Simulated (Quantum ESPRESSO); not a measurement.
# CsI (caesium chloride type): gap and tunnelling decay against the lattice constant, part 2 of 4

How does squeezing or stretching CsI (caesium chloride type) change its quality as a tunnel barrier?

Quantum ESPRESSO 7.5; plane-wave DFT, PBE, GBRV ultrasoft pseudopotentials.

So far: The structure; Self-consistent run, a = 4.319 Å.

The structure was built from a prototype and need not be the compound's stable phase.

**3. Complex band structure, a = 4.319 Å**

Level of this step: complex band structure by pwcond; plane-wave DFT, PBE, GBRV ultrasoft pseudopotentials (Quantum ESPRESSO).

ikind = 0 solves one period of the crystal for all kz, real and complex, at each energy and k across. ewind and epsproj trim the two-dimensional plane-wave basis; nz1 sets the subslabs.

Input file a0.cbs.in:

```
&inputcond
  outdir = './out'
  prefixl = 'a0.scf'
  band_file = 'a0.cbs'
  ikind = 0
  ewind = 4.0
  epsproj = 1e-05
  nz1 = 7
  energy0 = 5.5
  denergy = -0.22
/
3
  0.00000000 0.00000000 1.00000000
  0.50000000 0.00000000 1.00000000
  0.50000000 0.50000000 1.00000000
31
```

The run is started by

```bash
OMP_NUM_THREADS=1 mpirun -n 2 pwcond.x -in a0.cbs.in > a0.cbs.out
```

Log:

```text
[banner, memory and clock lines left out]
Program PWCOND v.7.5 starts

          URL

     ./out/a0.scf.save/

     IMPORTANT: XC functional enforced from input :
     Exchange-correlation= PBE
                           (   1   4   3   4   0   0   0)
     Any further DFT definition will be discarded
     Please, verify this is what you really want

     Check: negative core charge=   -0.000002
     Reading collected, re-writing distributed wavefunctions

===== INPUT FILE containing the left lead =====

     GEOMETRY:

     lattice parameter (alat)  =       8.1617  a.u.
     the volume                =     543.6836 (a.u.)^3
     the cross section         =      66.6138 (a.u.)^2
     l of the unit cell        =       1.0000 (alat)
     number of atoms/cell      =            2
     number of atomic types    =            2

     crystal axes: (cart. coord. in units of alat)
               a(1) = (  1.0000  0.0000  0.0000 )
               a(2) = (  0.0000  1.0000  0.0000 )
               a(3) = (  0.0000  0.0000  1.0000 )

   Cartesian axes

     site n.     atom                  positions (alat units)
          1        Cs     tau(  1)=(  0.0000  0.0000  1.0000  )
          2        I      tau(  2)=(  0.5000  0.5000  0.5000  )

     nr1s                      =           36
     nr2s                      =           36
     nr3s                      =           36
     nr1sx                     =           36
     nr2sx                     =           36
     nr3sx                     =           36
     nr1                       =           40
     nr2                       =           40
     nr3                       =           40
     nr1x                      =           40
     nr2x                      =           40
     nr3x                      =           40

 _______________________________
  Radii of nonlocal spheres:

     type       ibeta     ang. mom.          radius (alat units)
       Cs         1         0                    0.2838
       Cs         2         0                    0.2838
       Cs         3         1                    0.2838
       Cs         4         1                    0.2838
       Cs         5         2                    0.2838
       Cs         6         2                    0.2838
       I          1         0                    0.3028
       I          2         0                    0.3028
       I          3         1                    0.3028
       I          4         1                    0.3028
       I          5         2                    0.3028
       I          6         2                    0.3028
----- General information -----

----- Complex band structure calculation -----

     nrx                       =           36
     nry                       =           36
     nz1                       =            7

     energy0               =         5.5E+00
     denergy               =        -2.2E-01
     nenergy               =         31
     ecut2d                =         4.0E+01
     ewind                 =         4.0E+00
     epsproj               =         1.0E-05

     number of k_|| points=    3
                       cryst. coord.
        k(    1) = (   0.0000000   0.0000000), wk =   0.3333333
        k(    2) = (   0.5000000   0.0000000), wk =   0.3333333
        k(    3) = (   0.5000000   0.5000000), wk =   0.3333333
----- Information about left lead -----

     nocros                   =           18
     noins                    =           18
     norb                     =           54
     norbf                    =           54
     nrz                      =           36

      iorb      type   ibeta   ang. mom.   m       position (alat)
        1        1       1        0        1   taunew(   1)=(  0.0000  0.0000  0.0000)
        2        1       2        0        1   taunew(   2)=(  0.0000  0.0000  0.0000)
        3        1       3        1        1   taunew(   3)=(  0.0000  0.0000  0.0000)
        4        1       3        1        2   taunew(   4)=(  0.0000  0.0000  0.0000)
        5        1       3        1        3   taunew(   5)=(  0.0000  0.0000  0.0000)
        6        1       4        1        1   taunew(   6)=(  0.0000  0.0000  0.0000)
        7        1       4        1        2   taunew(   7)=(  0.0000  0.0000  0.0000)
        8        1       4        1        3   taunew(   8)=(  0.0000  0.0000  0.0000)
        9        1       5        2        1   taunew(   9)=(  0.0000  0.0000  0.0000)
       10        1       5        2        2   taunew(  10)=(  0.0000  0.0000  0.0000)
       11        1       5        2        3   taunew(  11)=(  0.0000  0.0000  0.0000)
       12        1       5        2        4   taunew(  12)=(  0.0000  0.0000  0.0000)
       13        1       5        2        5   taunew(  13)=(  0.0000  0.0000  0.0000)
       14        1       6        2        1   taunew(  14)=(  0.0000  0.0000  0.0000)
       15        1       6        2        2   taunew(  15)=(  0.0000  0.0000  0.0000)
       16        1       6        2        3   taunew(  16)=(  0.0000  0.0000  0.0000)
       17        1       6        2        4   taunew(  17)=(  0.0000  0.0000  0.0000)
       18        1       6        2        5   taunew(  18)=(  0.0000  0.0000  0.0000)
       19        2       1        0        1   taunew(  19)=(  0.5000  0.5000  0.5000)
       20        2       2        0        1   taunew(  20)=(  0.5000  0.5000  0.5000)
       21        2       3        1        1   taunew(  21)=(  0.5000  0.5000  0.5000)
       22        2       3        1        2   taunew(  22)=(  0.5000  0.5000  0.5000)
       23        2       3        1        3   taunew(  23)=(  0.5000  0.5000  0.5000)
       24        2       4        1        1   taunew(  24)=(  0.5000  0.5000  0.5000)
       25        2       4        1        2   taunew(  25)=(  0.5000  0.5000  0.5000)
       26        2       4        1        3   taunew(  26)=(  0.5000  0.5000  0.5000)
       27        2       5        2        1   taunew(  27)=(  0.5000  0.5000  0.5000)
       28        2       5        2        2   taunew(  28)=(  0.5000  0.5000  0.5000)
       29        2       5        2        3   taunew(  29)=(  0.5000  0.5000  0.5000)
       30        2       5        2        4   taunew(  30)=(  0.5000  0.5000  0.5000)
       31        2       5        2        5   taunew(  31)=(  0.5000  0.5000  0.5000)
       32        2       6        2        1   taunew(  32)=(  0.5000  0.5000  0.5000)
       33        2       6        2        2   taunew(  33)=(  0.5000  0.5000  0.5000)
       34        2       6        2        3   taunew(  34)=(  0.5000  0.5000  0.5000)
       35        2       6        2        4   taunew(  35)=(  0.5000  0.5000  0.5000)
       36        2       6        2        5   taunew(  36)=(  0.5000  0.5000  0.5000)
       37        1       1        0        1   taunew(  37)=(  0.0000  0.0000  1.0000)
       38        1       2        0        1   taunew(  38)=(  0.0000  0.0000  1.0000)
       39        1       3        1        1   taunew(  39)=(  0.0000  0.0000  1.0000)
       40        1       3        1        2   taunew(  40)=(  0.0000  0.0000  1.0000)
       41        1       3        1        3   taunew(  41)=(  0.0000  0.0000  1.0000)
       42        1       4        1        1   taunew(  42)=(  0.0000  0.0000  1.0000)
       43        1       4        1        2   taunew(  43)=(  0.0000  0.0000  1.0000)
       44        1       4        1        3   taunew(  44)=(  0.0000  0.0000  1.0000)
       45        1       5        2        1   taunew(  45)=(  0.0000  0.0000  1.0000)
       46        1       5        2        2   taunew(  46)=(  0.0000  0.0000  1.0000)
       47        1       5        2        3   taunew(  47)=(  0.0000  0.0000  1.0000)
       48        1       5        2        4   taunew(  48)=(  0.0000  0.0000  1.0000)
       49        1       5        2        5   taunew(  49)=(  0.0000  0.0000  1.0000)
       50        1       6        2        1   taunew(  50)=(  0.0000  0.0000  1.0000)
       51        1       6        2        2   taunew(  51)=(  0.0000  0.0000  1.0000)
       52        1       6        2        3   taunew(  52)=(  0.0000  0.0000  1.0000)
       53        1       6        2        4   taunew(  53)=(  0.0000  0.0000  1.0000)
       54        1       6        2        5   taunew(  54)=(  0.0000  0.0000  1.0000)
    k slab    z(k)  z(k+1)     crossing(iorb=1,norb)
    1   0.0000 0.0278 0.0278   111111111111111111000000000000000000000000000000000000
    2   0.0278 0.0556 0.0278   111111111111111111000000000000000000000000000000000000
    3   0.0556 0.0833 0.0278   111111111111111111000000000000000000000000000000000000
    4   0.0833 0.1111 0.0278   111111111111111111000000000000000000000000000000000000
    5   0.1111 0.1389 0.0278   111111111111111111000000000000000000000000000000000000
    6   0.1389 0.1667 0.0278   111111111111111111000000000000000000000000000000000000
    7   0.1667 0.1944 0.0278   111111111111111111000000000000000000000000000000000000
    8   0.1944 0.2222 0.0278   111111111111111111111111111111111111000000000000000000
    9   0.2222 0.2500 0.0278   111111111111111111111111111111111111000000000000000000
   10   0.2500 0.2778 0.0278   111111111111111111111111111111111111000000000000000000
   11   0.2778 0.3056 0.0278   111111111111111111111111111111111111000000000000000000
   12   0.3056 0.3333 0.0278   000000000000000000111111111111111111000000000000000000
   13   0.3333 0.3611 0.0278   000000000000000000111111111111111111000000000000000000
   14   0.3611 0.3889 0.0278   000000000000000000111111111111111111000000000000000000
   15   0.3889 0.4167 0.0278   000000000000000000111111111111111111000000000000000000
   16   0.4167 0.4444 0.0278   000000000000000000111111111111111111000000000000000000
   17   0.4444 0.4722 0.0278   000000000000000000111111111111111111000000000000000000
   18   0.4722 0.5000 0.0278   000000000000000000111111111111111111000000000000000000
   19   0.5000 0.5278 0.0278   000000000000000000111111111111111111000000000000000000
   20   0.5278 0.5556 0.0278   000000000000000000111111111111111111000000000000000000
   21   0.5556 0.5833 0.0278   000000000000000000111111111111111111000000000000000000
   22   0.5833 0.6111 0.0278   000000000000000000111111111111111111000000000000000000
   23   0.6111 0.6389 0.0278   000000000000000000111111111111111111000000000000000000
   24   0.6389 0.6667 0.0278   000000000000000000111111111111111111000000000000000000
   25   0.6667 0.6944 0.0278   000000000000000000111111111111111111000000000000000000
   26   0.6944 0.7222 0.0278   000000000000000000111111111111111111111111111111111111
   27   0.7222 0.7500 0.0278   000000000000000000111111111111111111111111111111111111
   28   0.7500 0.7778 0.0278   000000000000000000111111111111111111111111111111111111
   29   0.7778 0.8056 0.0278   000000000000000000111111111111111111111111111111111111
   30   0.8056 0.8333 0.0278   000000000000000000000000000000000000111111111111111111
   31   0.8333 0.8611 0.0278   000000000000000000000000000000000000111111111111111111
   32   0.8611 0.8889 0.0278   000000000000000000000000000000000000111111111111111111
   33   0.8889 0.9167 0.0278   000000000000000000000000000000000000111111111111111111
   34   0.9167 0.9444 0.0278   000000000000000000000000000000000000111111111111111111
   35   0.9444 0.9722 0.0278   000000000000000000000000000000000000111111111111111111
   36   0.9722 1.0000 0.0278   000000000000000000000000000000000000111111111111111111
 ngper, shell number =          213          31
 ngper, n2d =          213         132
---  E-Ef =    5.5000000  k =    0.0000000   0.0000000
---  ie =          1  ik =          1
 Nchannels of the left tip =            2
 Right moving states:
   k1(2pi/a)   k2(2pi/a)   E-Ef (eV)
   0.1879432   0.0000000   5.5000000
   0.2705282   0.0000000   5.5000000
 Left moving states:
   k1(2pi/a)   k2(2pi/a)   E-Ef (eV)
  -0.1879432   0.0000000   5.5000000
  -0.2705282   0.0000000   5.5000000

---  E-Ef =    5.2800000  k =    0.0000000   0.0000000
---  ie =          2  ik =          1
 Nchannels of the left tip =            2
 Right moving states:
   k1(2pi/a)   k2(2pi/a)   E-Ef (eV)
   0.1614536   0.0000000   5.2800000
   0.2480428   0.0000000   5.2800000
 Left moving states:
   k1(2pi/a)   k2(2pi/a)   E-Ef (eV)
  -0.1614536   0.0000000   5.2800000
  -0.2480428   0.0000000   5.2800000
[... further energies and points left out ...]
---  E-Ef =   -0.8800000  k =    0.5000000   0.5000000
---  ie =         30  ik =          3
 Nchannels of the left tip =            1
 Right moving states:
   k1(2pi/a)   k2(2pi/a)   E-Ef (eV)
  -0.2226643  -0.0000000  -0.8800000
 Left moving states:
   k1(2pi/a)   k2(2pi/a)   E-Ef (eV)
   0.2226643  -0.0000000  -0.8800000

---  E-Ef =   -1.1000000  k =    0.5000000   0.5000000
---  ie =         31  ik =          3
 Nchannels of the left tip =            3
 Right moving states:
   k1(2pi/a)   k2(2pi/a)   E-Ef (eV)
  -0.1403725  -0.0000000  -1.1000000
  -0.1403725  -0.0000000  -1.1000000
  -0.2640838  -0.0000000  -1.1000000
 Left moving states:
   k1(2pi/a)   k2(2pi/a)   E-Ef (eV)
   0.1403725  -0.0000000  -1.1000000
   0.1403725  -0.0000000  -1.1000000
   0.2640838  -0.0000000  -1.1000000

Note: The following floating-point exceptions are signalling: IEEE_UNDERFLOW_FLAG IEEE_DENORMAL
Note: The following floating-point exceptions are signalling: IEEE_UNDERFLOW_FLAG IEEE_DENORMAL
```

Run time: 71 s. Hardware: 2 MPI ranks of Intel Xeon Platinum 8559C (Emerald Rapids), shared host; peak memory 0.15 GiB; 2.4 min of CPU time.

This step gave:

| Property | Result |
| --- | --- |
| peak of the smallest κ at the zone centre | 0.251 Å⁻¹ |
| energy of the peak at the zone centre | 1.98 eV |
| peak of the smallest κ at (1/2, 0) | 0.415 Å⁻¹ |
| peak of the smallest κ at (1/2, 1/2) | 0.275 Å⁻¹ |

K across = (0, 0) in the cell's reciprocal vectors; values within 0.0025 1/Å of each other count once, columns are sorted by size at each energy, a dash where no further value was kept. The Im kz of the slowest decaying states by energy, zero at the highest filled level of the SCF mesh:

```
energy (eV)  decay 1 (Å⁻¹)  decay 2 (Å⁻¹)  decay 3 (Å⁻¹)
      -1.10          0.553          0.593           1.20
      -0.66          0.404          0.576           1.15
      -0.22          0.558           1.09           1.15
       0.00          0.048          0.148          0.547
       0.44          0.169          0.506          0.525
       0.88          0.216          0.499          0.674
       1.32           0.24           0.47          0.827
       1.54          0.247          0.455          0.829
       1.98          0.251           0.42           0.75
       2.42          0.244          0.381           0.66
       2.86          0.225          0.335          0.554
       3.08          0.209          0.311          0.492
       3.52          0.154          0.256          0.334
       3.96          0.193          0.746           1.18
       4.40          0.098          0.717           1.12
       4.62          0.701           1.08           1.14
       5.06          0.666           1.02           1.09
       5.50          0.133          0.627          0.946
```

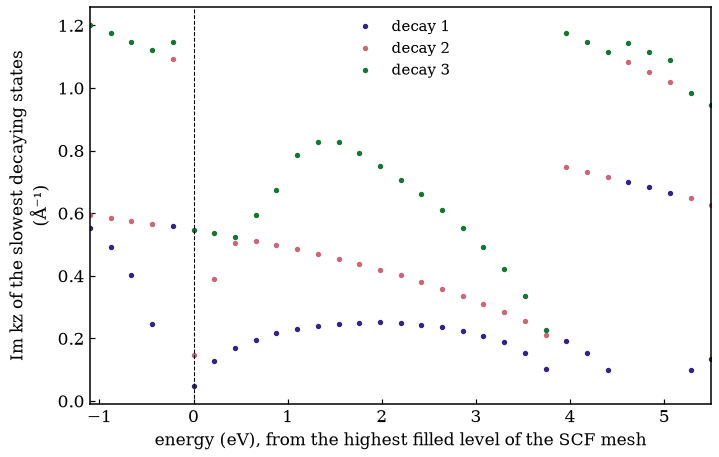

Im kz of the slowest decaying states against energy.

K across = (1/2, 0) in the cell's reciprocal vectors; values within 0.0025 1/Å of each other count once, columns are sorted by size at each energy, a dash where no further value was kept. The Im kz of the slowest decaying states by energy, zero at the highest filled level of the SCF mesh:

```
energy (eV)  decay 1 (Å⁻¹)  decay 2 (Å⁻¹)  decay 3 (Å⁻¹)
      -1.10          0.292          0.624          0.659
      -0.44          0.259          0.287          0.706
       0.00          0.018          0.255          0.362
       0.44          0.339          0.403            0.7
       1.10          0.393          0.427          0.518
       1.76          0.412          0.422          0.554
       2.64          0.376          0.412          0.524
       3.30          0.306          0.397          0.459
       3.96          0.172          0.372          0.381
       4.84          0.164          0.211          0.321
       5.50          0.139          0.265           0.28
```

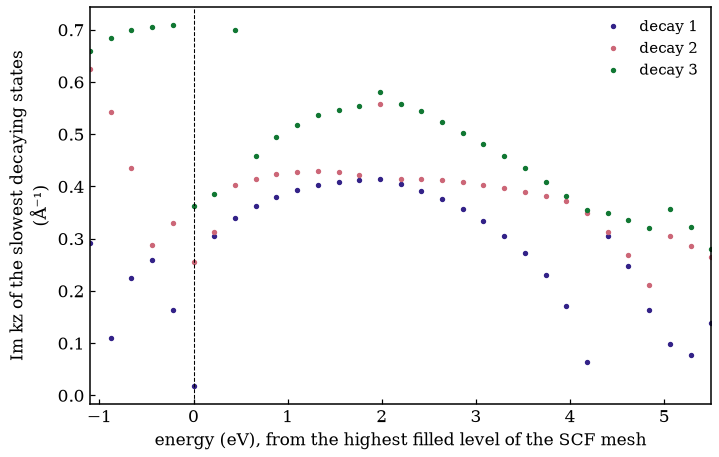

Im kz of the slowest decaying states against energy.

K across = (1/2, 1/2) in the cell's reciprocal vectors; values within 0.0025 1/Å of each other count once, columns are sorted by size at each energy, a dash where no further value was kept. The Im kz of the slowest decaying states by energy, zero at the highest filled level of the SCF mesh:

```
energy (eV)  decay 1 (Å⁻¹)  decay 2 (Å⁻¹)  decay 3 (Å⁻¹)
      -1.10          0.565           1.42           1.97
      -0.66          0.246          0.552           1.38
       0.00          0.009            0.4          0.528
       0.44          0.174          0.454          0.508
       0.88          0.227          0.485           0.49
       1.54          0.264          0.445          0.524
       1.98          0.273          0.413          0.537
       2.42          0.274          0.375          0.543
       2.86          0.267           0.33          0.543
       3.52          0.241          0.531          0.966
       3.96          0.148          0.212          0.514
       4.40          0.168          0.487          0.862
       5.06          0.417          0.787           1.38
       5.50          0.336           0.74           1.32
```

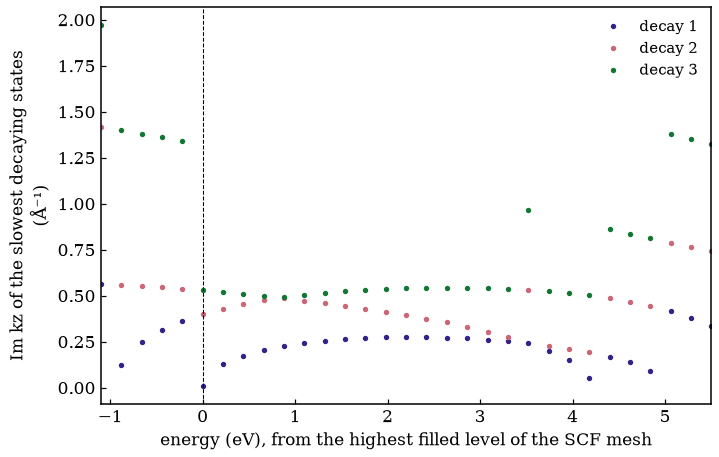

Im kz of the slowest decaying states against energy.

**4. Self-consistent run, a = 4.457 Å**

Input file a1.scf.in:

```
&control
  prefix = 'a1.scf'
  outdir = './out'
  pseudo_dir = './pseudo'
  calculation = 'scf'
  tprnfor = .true.
/
&system
  ibrav = 0
  nat = 2
  ntyp = 2
  ecutwfc = 40
  ecutrho = 200
  occupations = 'fixed'
  nbnd = 12
/
&electrons
  conv_thr = 1e-09
  mixing_beta = 0.6
  electron_maxstep = 120
/
ATOMIC_SPECIES
  Cs  132.9055  cs_pbe_v1.uspp.F.UPF
  I   126.9045  i_pbe_v1.uspp.F.UPF
CELL_PARAMETERS angstrom
  4.45700000000000 0.00000000000000 0.00000000000000
  0.00000000000000 4.45700000000000 0.00000000000000
  0.00000000000000 0.00000000000000 4.45700000000000
ATOMIC_POSITIONS crystal
  Cs  0.000000000000 0.000000000000 0.000000000000
  I   0.500000000000 0.500000000000 0.500000000000
K_POINTS automatic
  6 6 6 0 0 0
```

The run is started by

```bash
OMP_NUM_THREADS=1 mpirun -n 2 pw.x -nk 2 -in a1.scf.in > a1.scf.out
```

Log:

```text
[banner, memory and clock lines left out]
Program PWSCF v.7.5 starts
[...]
Message from routine setup:
[...]
number of electrons       =        16.00
     number of Kohn-Sham states=           12
     kinetic-energy cutoff     =      40.0000  Ry
     charge density cutoff     =     200.0000  Ry
[...]
number of k points=    20
[...]
Dense  grid:    28425 G-vectors     FFT dimensions: (  40,  40,  40)
[...]
Starting wfcs are   17 randomized atomic wfcs
[...]
estimated scf accuracy    <       0.02739292 Ry
[...]
estimated scf accuracy    <       0.00201520 Ry
[...]
estimated scf accuracy    <       0.00022094 Ry
[...]
estimated scf accuracy    <       0.00000800 Ry
[...]
estimated scf accuracy    <       0.00000019 Ry
[...]
estimated scf accuracy    <          1.2E-09 Ry
[...]
highest occupied, lowest unoccupied level (ev):     3.7560    7.8342
!    total energy              =    -128.93823628 Ry
     estimated scf accuracy    <          7.3E-11 Ry
[...]
one-electron contribution =      -1.93150508 Ry
     hartree contribution      =       7.55061829 Ry
     xc contribution           =     -78.76725345 Ry
     ewald contribution        =     -55.79009603 Ry
     convergence has been achieved in   7 iterations
[...]
Total force =     0.000000     Total SCF correction =     0.000000
[...]
```

It took 5.7 s on 2 MPI ranks; peak memory 0.2 GiB.

Read from the output:

| Property | Result |
| --- | --- |
| free energy | -1754.2941 eV |
| valence top, on the run's zero | 3.756 eV |
| conduction bottom, on the run's zero | 7.834 eV |
| gap by band count | 4.078 eV |

[end of part 2 of 4]

[Logs are printed without paths, hosts, clocks, repeated set-up lines and the standing remarks that a program may print on its own settings, such as how far it seeks lower states.]

[Hosts, paths, dates, database ids (printed as entryN), source tags and the programs' standing remarks are cut or masked in the printed files.]

[Maps of the electrostatic potential energy from the unnamed code leave out the sawtooth potential of an applied field or a dipole correction, so their vacuum need not be flat; planar profiles and work functions include it.]
